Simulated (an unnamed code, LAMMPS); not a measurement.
# Glassy 29TiO2-71Al2O3 (mol %) (137 atoms): cheaper and dearer calculations compared, part 2 of 4

Aim: see how far forces, energy, pressure and gap of glassy 29TiO2-71Al2O3 (mol %) (137 atoms) move when the settings change, and what each change costs. A setting counts as converged where the r.m.s. difference of forces stays under 1 % of the r.m.s. force.

unnamed code; Kohn-Sham DFT, PBE, PAW (set soft_2), plane waves.

The cell: 9 Ti, 44 Al and 84 O. The quench rate of 100 K/ps far exceeds what a furnace or splat quench reaches. The starting topology of bonds comes from the classical model. Only the Γ point is sampled in the main run, in a cell whose shortest periodic width is 11 Å.

So far. Step 4 (K-mesh 2×2×2): Forces differ from the reference by 3.9 meV/Å r.m.s., 0.37 % of their size, within a tolerance of 1 %; the energy by -0.68 meV/atom. It took 8 min and 11 cycles; the reference's time can't be set against it, since the two runs asked for unlike analyses.

## 5. Functional HSE06

HSE06 mixes in a quarter of exact exchange at short range, which counters self-interaction, at a higher cost.

This step: Kohn-Sham DFT, HSE06, PAW (set soft_2), plane waves (unnamed code).

input.yaml reads:

```yaml
crystal:
  lattice:
    - [11.33062, 0.0, 0.0]
    - [0.0, 11.33062, 0.0]
    - [0.0, 0.0, 11.33062]
  atoms:
    [... the 137 atom lines of step 3 ...]
kpoints:
  mp_grid: { grid: [1, 1, 1] }
hamiltonian:
  xc: hse06
scf:
  occupations: { method: fixed }
output:
  forces: true
  stress: true
  populations: true
  dos:
    method: { smearing: { sigma: 0.1 } }
    de: 0.1
    projected: { site_lists: { Al: [Al], O: [O], Ti: [Ti] } }
  eigenvalues: true
```

The run is started by

```bash
dft run input.yaml --threads 8 --pin off --max-ram 15872MiB --backend cpu --events-out ev --progress --plain --runs-dir out
```

Log:

```text
Warning: output.stress: scf.convergence.dr2_threshold = 1e-7 eV (the SCF's general default) is looser than the 1.6e-9 eV advised for a printed stress (1e-10 eV for each atom of the cell: 137, of which 16 are counted). What an SCF threshold leaves in a stress goes as its square root, and in the free energy as the threshold itself, and one threshold admits the most on a small cell: [...]
Warning: output.stress: scf.exx.energy_threshold = 1e-6 eV is looser than the 1.6e-7 eV advised for a stress under a hybrid functional (1e-8 eV for each atom of the cell: 137, of which 16 are counted). Every SCF of the exchange loop can meet its threshold on dr2 while the loop round them stops early: [...]
exact exchange: scf.exx.singularity resolves to wigner_seitz, which cuts the screened interaction at the faces of the exchange supercell's Wigner-Seitz cell, so that each pair interacts once, at the shortest of its separations (the periodic images that this leaves out come, [...]
[...]
davidson cushion auto → on  (no smearing: the cushion is to keep the highest requested band from converging to the state above it; pin scf.eigensolver.cushion to override)
Crystal: 137 atoms, lattice volume = 1454.658 Å³
Basis set: ecut = 420 eV, 28425 PW (Γ), exchange–correlation on 160×160×160 points (8 copies of the dense FFT grid, shifted against one another)
Bands: 509, of which v1, the nominal top of the filled ones, is band 372 counted from 1 (371 counted from 0)
Symmetry: 1 space group operations
[...]
k-points: 1
[...]
SCF iter   1: F=—  HF=-93981.191166 eV  |F-HF|=—  |Δ(HF+E_count)|=         —  Δρ=3.83e-3  dr2=2.33e-1  ethr=1.77e-3  ⟨swp⟩=10.0  Hψ=2589  notcnv=0
[...]
SCF iter   5: F=—  HF=-93981.215711 eV  |F-HF|=—  |Δ(HF+E_count)|=   6.40e-4  Δρ=3.40e-4  dr2=9.57e-4  ethr=1.27e-7  ⟨swp⟩=5.0  Hψ=2364  notcnv=0
SCF iter   6: F=-93981.216209 eV  HF=-93981.216142 eV  |F-HF|=6.74e-5  |Δ(HF+E_count)|=   4.30e-4  Δρ=1.38e-4  dr2=1.47e-4  ethr=1.27e-7  ⟨swp⟩=3.0  Hψ=1260  notcnv=0
SCF 1 stopped early in 6 iterations: F = -93981.216209 eV  dr2 = 1.47e-4
[...]
Exchange kernel: α = 0.2500, screened, ω = 0.2079 Å⁻¹, Wigner–Seitz truncation, v(0) = 959.5465 eV·Å³, q-mesh 1×1×1, nearest image of the exchange supercell L = 11.33 Å, pair-density grid 60×60×60, without the augmentation charges, whose exchange is taken in its separable form (sized by the pseudopotential files, [...]
Frozen-core exchange: fock
SCF iter   1: F=—  HF=-93989.068172 eV  |F-HF|=—  |Δ(HF+E_count)|=         —  Δρ=1.76e-2  dr2=7.17e0  ethr=1.98e-7  ⟨swp⟩=10.0  Hψ=3335  notcnv=0
[...]
SCF iter   7: F=—  HF=-93987.651789 eV  |F-HF|=—  |Δ(HF+E_count)|=   3.60e-3  Δρ=2.95e-4  dr2=1.33e-3  ethr=1.98e-7  ⟨swp⟩=5.0  Hψ=1427  notcnv=0
SCF iter   8: F=-93987.651473 eV  HF=-93987.651532 eV  |F-HF|=5.83e-5  |Δ(HF+E_count)|=   2.57e-4  Δρ=6.94e-5  dr2=1.35e-4  ethr=1.69e-7  ⟨swp⟩=4.0  Hψ=1219  notcnv=0
SCF 2 stopped early in 8 iterations: F = -93987.651473 eV  dr2 = 1.35e-4
  Residual-converged pass: ⟨swp⟩=4.0  Hψ=1618  notcnv=0  max |occ|·‖R‖ = 4.3e-6 eV (tolerance 6.7e-6 eV)  dr2=1.38e-4  dr2_onsite=7.54e-6  max |Δocc| = 0.0e0
[...]
hybrid outer 1: dexx = +3.812e-1 eV, tail = 7.48e-4 eV
[...]
Frozen-core exchange: fock
SCF iter   1: F=—  HF=-93987.644727 eV  |F-HF|=—  |Δ(HF+E_count)|=         —  Δρ=1.08e-4  dr2=1.93e-4  ethr=5.03e-7  ⟨swp⟩=6.0  Hψ=1180  notcnv=0
[...]
SCF iter   7: F=—  HF=-93987.644703 eV  |F-HF|=—  |Δ(HF+E_count)|=   8.27e-8  Δρ=1.46e-6  dr2=2.83e-8  ethr=9.89e-12  ⟨swp⟩=4.0  Hψ=1504  notcnv=0
SCF iter   8: F=-93987.644703 eV  HF=-93987.644703 eV  |F-HF|=1.60e-9  |Δ(HF+E_count)|=   7.33e-9  Δρ=4.56e-7  dr2=3.13e-9  ethr=7.71e-12 (applied; sched 3.70e-12)  ⟨swp⟩=3.0  Hψ=1126  notcnv=0
SCF 3 converged in 8 iterations: F = -93987.644703 eV  dr2 = 3.13e-9
[...]
hybrid outer 2: dexx = +1.014e-5 eV, tail = 1.18e-7 eV, Δε = 5.55e-3 eV (about 8.37e-5 eV left of the loop's levels), ΔF = 1.85e-2 eV/Å (tail 1.39e-3)
[...]
Frozen-core exchange: fock
SCF iter   1: F=—  HF=-93987.644703 eV  |F-HF|=—  |Δ(HF+E_count)|=         —  Δρ=1.39e-6  dr2=2.54e-8  ethr=7.92e-11  ⟨swp⟩=13.0  Hψ=1353  notcnv=0
[...]
SCF iter   2: F=-93987.644703 eV  HF=-93987.644703 eV  |F-HF|=1.70e-9  |Δ(HF+E_count)|=   6.42e-9  Δρ=4.89e-7  dr2=2.72e-9  ethr=7.76e-12 (applied; sched 3.03e-12)  ⟨swp⟩=3.0  Hψ=1130  notcnv=0
SCF 4 converged in 2 iterations: F = -93987.644703 eV  dr2 = 2.72e-9
[...]
hybrid SCF converged: 3 outer / 18 inner (+6 warm-up), last move |dexx| = 2.93e-9 eV, tail = 6.21e-9 eV
Stability not checked: this state was not tested for a lower state beside it, because the functional holds exact exchange (a hybrid, or Hartree-Fock), whose exchange loop this test does not read (fock_operator; see scf.lower_state_search)
Free energy (F): -93987.644703 eV
Frozen-core exchange: fock
[...]
Internal energy: -93987.644703 eV  (E = F + TS)
E sigma→0 (E₀):  -93987.644703 eV
Fermi energy:    5.220709 eV
[...]
Σ components = -93987.644703   (vs F -93987.644703, Δ=1.46e-11)
--- Forces (eV/Å), atoms counted from 1 ---
  atom   1  Ti     0.11518240     0.88030310    -0.57881870
  atom   2  Ti    -0.70530703     1.04951625     0.06834764
  atom   3  Ti    -0.25651721    -0.73738597     1.43119741
  atom   4  Ti    -1.36167819    -0.27614750    -1.30432984
[...]
atom 137  O     -0.72506546    -0.33253412     0.82029023
  max |Σ_I F_I| component: 5.39e-5 eV/Å
--- Stress (GPa, compression-positive) ---
        3.086812      -0.887515      -0.681011
       -0.887512       4.648290       1.179813
       -0.681010       1.179814       6.056321
  P = ⅓ Tr σ = 4.5971 GPa (45.971 kbar)
--- Band table (eV) ---
[...]
--- Löwdin populations: 137 sites ---
  site symbol       q [e]
     0     Ti     10.3894
     1     Ti     10.4257
     2     Ti     10.3137
[...]
136      O      6.7075
  spilling = 0.007520 (of n_electrons = 744.000000)
```

Elapsed: 11 min, on 8 threads of Arm Neoverse N1, shared host; peak memory 6.3 GiB.

The program notes that the exchange threshold is loose for the stress and the SCF threshold is loose for the stress.

Forces differ from the reference by 119 meV/Å r.m.s., 11 % of their size; the pressure by -6.3 GPa and the gap by +1.7 eV. It took 11 min and 24 cycles; the reference's time can't be set against it, since the two runs asked for unlike analyses.

Numbers from this run:

| Quantity | Value |
| --- | --- |
| free energy | -93987.6447 eV |
| free energy per atom | -686.0412 eV/atom |
| SCF cycles | 24 |
| pressure | 4.597 GPa |
| r.m.s. force component | 1.056 eV/Å |
| longest force | 4.21 eV/Å |
| Fermi energy | 5.221 eV |
| gap (highest filled to lowest empty level) | 3.95 eV |
| spilling of the projection | 0.00752 |

Length of the force by element and coordination:

```
element  coordination  atoms  mean length of the force (eV/Å)  spread  least  most
     Al           all     44                             1.95   0.884  0.351  4.21
     Al             4     24                             2.13    1.03  0.351  4.21
     Al             5     15                             1.74   0.583   1.02  3.33
     Al             6      5                             1.67   0.618  0.922  2.64
      O           all     84                             1.50   0.653  0.436  4.11
      O             2     13                             1.40   0.467  0.599  2.27
      O             3     61                             1.55   0.711  0.436  4.11
      O             4     10                             1.38   0.420  0.548  1.91
     Ti           all      9                             1.77   0.622  0.954  3.10
     Ti             4      1                             1.27       0   1.27  1.27
     Ti             5      4                             1.42   0.415  0.954  1.91
     Ti             6      4                             2.24   0.537   1.63  3.10
```

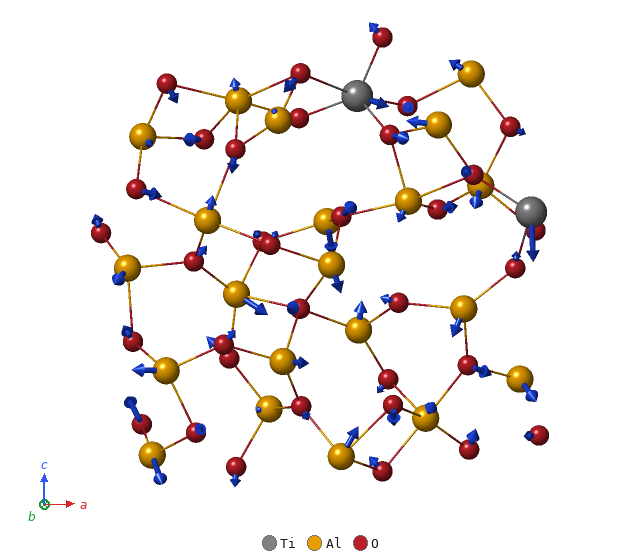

Forces as arrows; the longest in the cell is 4.21 eV/Å. Drawn is a slice 4 Å thick, seen along the normal of the ac plane. Bonds to atoms that aren't drawn are left out.

Löwdin charges by element and coordination (they lack the spilled electrons, 0.041 e an atom on average):

```
element  coordination  atoms  mean charge (e)  spread   least    most
     Al           all     44             1.38  0.0384    1.30    1.47
     Al             4     24             1.41  0.0283    1.35    1.47
     Al             5     15             1.35  0.0223    1.31    1.39
     Al             6      5             1.34  0.0231    1.30    1.37
      O           all     84           -0.829   0.065  -0.926  -0.589
      O             2     13           -0.785  0.0994  -0.926  -0.589
      O             3     61           -0.838  0.0532  -0.895  -0.708
      O             4     10           -0.829  0.0481  -0.879  -0.725
     Ti           all      9             1.61  0.0344    1.57    1.69
     Ti             4      1             1.57       0    1.57    1.57
     Ti             5      4             1.61  0.0117    1.60    1.63
     Ti             6      4             1.62  0.0453    1.57    1.69
```

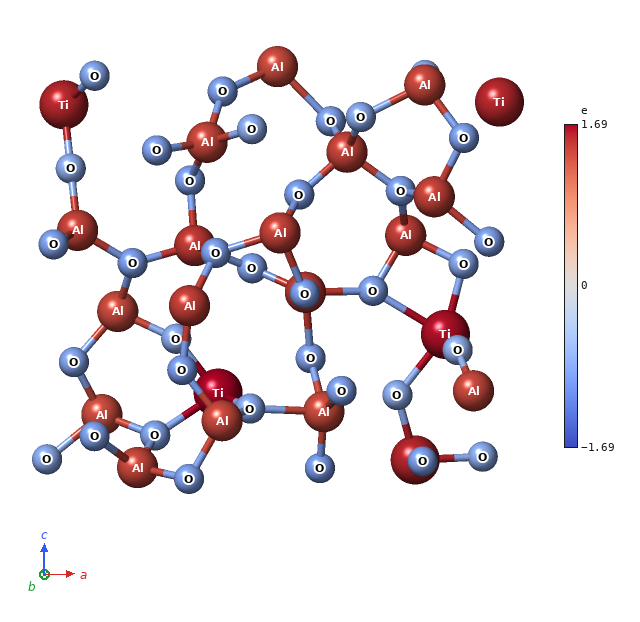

Atoms coloured by Löwdin charge. Drawn is a slice 4 Å thick, seen along the normal of the ac plane. Bonds to atoms that aren't drawn are left out.

States in the cell by windows of 1 eV, zero at the Fermi level; the larger projections on atomic orbitals stand beside the total:

```csv
from (eV),to (eV),total,O p,Ti d,Al p,O s
-18,-17,24.3,0.1,0.3,2.6,20.4
-17,-9,0.0,0.0,0.0,0.0,0.0
-9,-8,1.5,1.2,0.0,0.1,0.0
-8,-7,16.1,12.2,0.3,1.0,0.3
-7,-6,45.5,34.6,1.3,3.4,0.9
-6,-5,62.2,48.4,2.8,6.4,1.1
-5,-4,77.6,63.1,4.3,6.5,1.0
-4,-3,86.9,75.0,3.7,4.8,1.0
-3,-2,84.8,76.8,2.6,2.8,0.7
-2,-1,76.3,71.5,1.3,1.7,0.5
-1,0,50.8,48.3,0.6,0.8,0.3
0,1,2.3,2.2,0.0,0.0,0.0
1,3,0.0,0.0,0.0,0.0,0.0
3,4,1.1,0.1,1.0,0.0,0.0
4,5,23.2,2.8,18.9,0.5,0.2
```

With fixed occupations the program's Fermi level is the highest filled level; weight inside the gap is the broadening of levels at its edges.

Between -26 and -18 eV lie 144 more states.

The stored curve holds about 672 of the 744 electrons; the rest, give or take the few that broadening carries across the Fermi level, lie in deeper levels below its range.

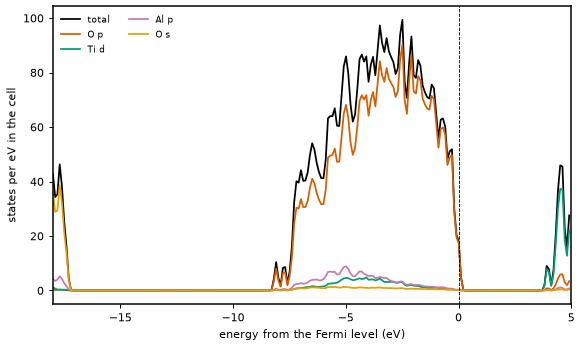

Total and projected density of states, with the broadening of the input.

The levels nearest the highest filled one (over half full), pooled over k-points and spins:

```
level less the highest filled one (eV)  occupation
                                -0.314           2
                                -0.293           2
                                -0.255           2
                                -0.195           2
                               -0.0576           2
                                     0           2
                                  3.95           0
                                  4.28           0
                                  4.39           0
                                  4.42           0
                                  4.46           0
                                  4.53           0
```

## 6. R2SCAN+rVV10 (500 eV)

The model changes to r2SCAN+rVV10: the semilocal functional is swapped along with the treatment of dispersion, so the differences belong to both. Besides, the cutoff goes from 420 to 500 eV.

This step: Kohn-Sham DFT, r2SCAN+rVV10, PAW (set soft_2), plane waves (unnamed code).

Changes to input.yaml since step 5:

```diff
@@ -10,3 +10,4 @@
 hamiltonian:
-  xc: hse06
+  xc: r2scan
+  dispersion: rvv10
 scf:
@@ -18,3 +19,3 @@
   dos:
-    method: { smearing: { sigma: 0.1 } }
+    method: { smearing: { sigma: 0.08 } }
     de: 0.1
```

Log:

```text
[...]
Crystal: 137 atoms, lattice volume = 1454.658 Å³
Basis set: ecut = 500 eV, 37073 PW (Γ), exchange–correlation on 384×384×384 points (64 copies of the dense FFT grid, shifted against one another)
Bands: 509, of which v1, the nominal top of the filled ones, is band 372 counted from 1 (371 counted from 0)
Symmetry: 1 space group operations
[...]
k-points: 1
[... 4 lines on functional and potentials left out ...]
rVV10 density: all electrons in the spheres
[...]
SCF iter   1: F=—  HF=-94224.595791 eV  |F-HF|=—  |Δ(HF+E_count)|=         —  Δρ=1.32e-2  dr2=3.30e0  dr2_τ=8.92e0  ethr=1.77e-3  ⟨swp⟩=5.0  Hψ=1800  notcnv=0  defer=134
[...]
SCF iter  11: F=—  HF=-94228.773091 eV  |F-HF|=—  |Δ(HF+E_count)|=   1.34e-7  Δρ=3.72e-6  dr2=2.17e-7  dr2_τ=2.68e-8  ethr=8.54e-11  ⟨swp⟩=2.0  Hψ=746  notcnv=0  defer=133
SCF iter  12: F=-94228.773091 eV  HF=-94228.773091 eV  |F-HF|=3.77e-9  |Δ(HF+E_count)|=   9.01e-9  Δρ=1.08e-6  dr2=2.30e-8  dr2_τ=2.07e-9  ethr=1.34e-11  ⟨swp⟩=14.0  Hψ=2901  notcnv=0
SCF 1 converged in 12 iterations: F = -94228.773091 eV  dr2 = 2.30e-8
[...]
SCF converged after 12 iterations
Free energy (F): -94228.773091 eV
[...]
Internal energy: -94228.773091 eV  (E = F + TS)
E sigma→0 (E₀):  -94228.773091 eV
Fermi energy:    6.008752 eV
[...]
Σ components = -94228.773091   (vs F -94228.773091, Δ=0.00e0)
--- Forces (eV/Å), atoms counted from 1 ---
  atom   1  Ti     0.17729402     1.06221791    -0.69450383
  atom   2  Ti    -0.76696028     1.05329352     0.17318782
  atom   3  Ti    -0.16424032    -0.72076535     1.32462413
  atom   4  Ti    -1.35833067    -0.16234259    -1.40027164
[...]
atom 137  O     -0.59996204    -0.42419970     1.11133011
  max |Σ_I F_I| component: 7.36e-5 eV/Å
--- Stress (GPa, compression-positive) ---
        2.987947      -0.977035      -0.610310
       -0.977032       4.563950       1.168636
       -0.610294       1.168596       5.982000
  P = ⅓ Tr σ = 4.5113 GPa (45.113 kbar)
--- Band table (eV) ---
[...]
--- Löwdin populations: 137 sites ---
  site symbol       q [e]
     0     Ti     10.4801
     1     Ti     10.5176
     2     Ti     10.4110
[...]
136      O      6.6918
  spilling = 0.007334 (of n_electrons = 744.000000)
```

It took 2.8 min on 8 threads; peak memory 5.6 GiB; 22 min of CPU time.

Keys that differ from the reference: hamiltonian.dispersion = "rvv10" and hamiltonian.xc = "r2scan".

Forces differ from the reference by 71 meV/Å r.m.s., 6.7 % of their size; the pressure by -6.3 GPa and the gap by +0.36 eV. It took 2.8 min and 12 cycles; the reference's time can't be set against it, since the two runs asked for unlike analyses.

## 7. Functional LDA

LDA has no gradient correction and tends to overbind.

This step: Kohn-Sham DFT, LDA, PAW (set soft_2), plane waves (unnamed code).

Changes to input.yaml since step 6:

```diff
@@ -10,4 +10,3 @@
 hamiltonian:
-  xc: r2scan
-  dispersion: rvv10
+  xc: lda
 scf:
```

Log:

```text
[...]
Crystal: 137 atoms, lattice volume = 1454.658 Å³
Basis set: ecut = 420 eV, 28425 PW (Γ)
Bands: 509, of which v1, the nominal top of the filled ones, is band 372 counted from 1 (371 counted from 0)
Symmetry: 1 space group operations
[...]
k-points: 1
[...]
SCF iter   1: F=—  HF=-91446.342331 eV  |F-HF|=—  |Δ(HF+E_count)|=         —  Δρ=1.66e-2  dr2=3.83e0  ethr=1.77e-3  ⟨swp⟩=5.0  Hψ=1800  notcnv=0  defer=134
[...]
SCF iter  11: F=—  HF=-91445.306916 eV  |F-HF|=—  |Δ(HF+E_count)|=   3.59e-8  Δρ=4.49e-6  dr2=3.22e-7  ethr=1.86e-10  ⟨swp⟩=2.0  Hψ=746  notcnv=0  defer=133
SCF iter  12: F=-91445.306916 eV  HF=-91445.306916 eV  |F-HF|=4.60e-8  |Δ(HF+E_count)|=   1.31e-8  Δρ=2.21e-6  dr2=8.58e-8  ethr=1.34e-11  ⟨swp⟩=16.0  Hψ=3172  notcnv=0
SCF 1 converged in 12 iterations: F = -91445.306916 eV  dr2 = 8.58e-8
[...]
SCF converged after 12 iterations
Free energy (F): -91445.306916 eV
[...]
Internal energy: -91445.306916 eV  (E = F + TS)
E sigma→0 (E₀):  -91445.306916 eV
Fermi energy:    6.012680 eV
[...]
Σ components = -91445.306916   (vs F -91445.306916, Δ=0.00e0)
--- Forces (eV/Å), atoms counted from 1 ---
  atom   1  Ti     0.12491386     1.04799531    -0.57122097
  atom   2  Ti    -0.62649370     0.98503599     0.07583658
  atom   3  Ti    -0.17239790    -0.70114485     1.24654822
  atom   4  Ti    -1.22617262    -0.13886818    -1.36270858
[...]
atom 137  O     -0.63919618    -0.34929028     0.84857280
  max |Σ_I F_I| component: 1.40e-4 eV/Å
--- Stress (GPa, compression-positive) ---
       -0.736814      -0.851891      -0.601044
       -0.851891       0.983765       1.187834
       -0.601044       1.187834       2.081139
  P = ⅓ Tr σ = 0.7760 GPa (7.760 kbar)
--- Band table (eV) ---
[...]
--- Löwdin populations: 137 sites ---
  site symbol       q [e]
     0     Ti     10.6085
     1     Ti     10.6436
     2     Ti     10.5424
[...]
136      O      6.6292
  spilling = 0.007270 (of n_electrons = 744.000000)
```

It took 35 s on 8 threads; peak memory 2.1 GiB.

Forces differ from the reference by 118 meV/Å r.m.s., 11 % of their size; the pressure by -10 GPa and the gap by -0.054 eV.

## 8. Support functions low

The cell is solved in localised support functions.

This step: Kohn-Sham DFT, PBE, PAW (set soft_2), localised support functions (low) (unnamed code).

Changes to input.yaml since step 7:

```diff
@@ -10,5 +10,7 @@
 hamiltonian:
-  xc: lda
+  xc: pbe
 scf:
   occupations: { method: fixed }
+  eigensolver: { kind: { support_functions: { accuracy: low } } }
+  max_iter: 150
 output:
```

Log:

```text
Warning: scf.eigensolver.kind.support_functions: disabling space-group detection — the functions' gradient is summed over unrotated k-points, so no spatial operation reduces the k-mesh or symmetrises the density; time reversal is kept, so that k and −k are solved as one point where they differ and the mesh holds both, and exact exchange and, on two spinor components, a DFT+U term hold to it where the run has them: [...]
settings of this run that can trade accuracy for cost: scf.eigensolver.kind.support_functions; scf.eigensolver.kind.support_functions.accuracy: low [...]
[...]
Crystal: 137 atoms, lattice volume = 1454.658 Å³
Basis set: ecut = 420 eV, 28425 PW (Γ), exchange–correlation on 180×180×180 points (8 copies of the dense FFT grid, shifted against one another)
Bands: 447, of which v1, the nominal top of the filled ones, is band 372 counted from 1 (371 counted from 0)
Symmetry: 1 space group operations
k-points: 1
[...]
SCF iter   1: F=—  HF=-93980.674878 eV  |F-HF|=—  |Δ(HF+E_count)|=         —  Δρ=1.42e-1  dr2=5.60e2  ethr=1.00e-1
[...]
SCF iter  15: F=—  HF=-93981.891273 eV  |F-HF|=—  |Δ(HF+E_count)|=   1.55e-3  Δρ=3.14e-5  dr2=2.95e-5  ethr=1.04e-8  κ⁻¹=2.8e-4(r=7)
SCF iter  16: F=-93981.892611 eV  HF=-93981.892618 eV  |F-HF|=6.97e-6  |Δ(HF+E_count)|=   1.35e-3  Δρ=2.03e-5  dr2=1.02e-5  ethr=3.97e-9
SCF 1 converged in 16 iterations: F = -93981.920535 eV  dr2 = 1.02e-5
[...]
output.dos: on the support functions the solved levels are converged up to 5.931 eV from the Fermi level, so that the curves end at 5.457 eV, below the run's highest bands: a larger scf.n_extra_bands or scf.max_iter (beside forces or a stress its default or more) can extend them
SCF converged after 16 iterations
[...]
Free energy (F): -93981.920535 eV
[...]
Internal energy: -93981.920535 eV  (E = F + TS)
E sigma→0 (E₀):  -93981.920535 eV
Fermi energy:    6.396755 eV
[...]
Σ components = -93981.920535   (vs F -93981.920535, Δ=0.00e0)
--- Forces (eV/Å), atoms counted from 1 ---
  atom   1  Ti     0.17744139     1.08417852    -0.66641320
  atom   2  Ti    -0.74673406     1.03214191     0.18570539
  atom   3  Ti    -0.12406782    -0.73251367     1.22584066
  atom   4  Ti    -1.32576149    -0.15209780    -1.37716757
[...]
atom 137  O     -0.52997290    -0.35924641     1.03970392
  max |Σ_I F_I| component: 2.19e-3 eV/Å
--- Stress (GPa, compression-positive) ---
        9.459013      -0.980443      -0.519773
       -0.980439      10.944427       1.175166
       -0.519771       1.175167      12.128217
  P = ⅓ Tr σ = 10.8439 GPa (108.439 kbar)
--- Band table (eV) ---
[...]
--- Löwdin populations: 137 sites ---
  site symbol       q [e]
     0     Ti     10.5639
     1     Ti     10.6001
     2     Ti     10.4994
[...]
136      O      6.6563
  spilling = 0.007086 (of n_electrons = 744.000000)
[...]
```

Elapsed: 3.9 min, on 8 threads; peak memory 4.8 GiB; 31 min of CPU time.

The program notes that the band table was not solved further than the SCF left it and it switched symmetry off.

Keys that differ from the reference: support_functions.accuracy = "low" and scf.max_iter = 150.

Forces differ from the reference by 1.1 meV/Å r.m.s., 0.10 % of their size, well within a tolerance of 1 %; the energy by -4.8 meV/atom. It took 3.9 min and 16 cycles; the reference's time can't be set against it, since the two runs asked for unlike analyses.

[end of part 2 of 4]

[Logs are printed without paths, hosts, clocks, repeated set-up lines and the standing remarks that a program may print on its own settings, such as how far it seeks lower states.]

[Hosts, paths, dates, database ids (printed as entryN), source tags and the programs' standing remarks are cut or masked in the printed files.]
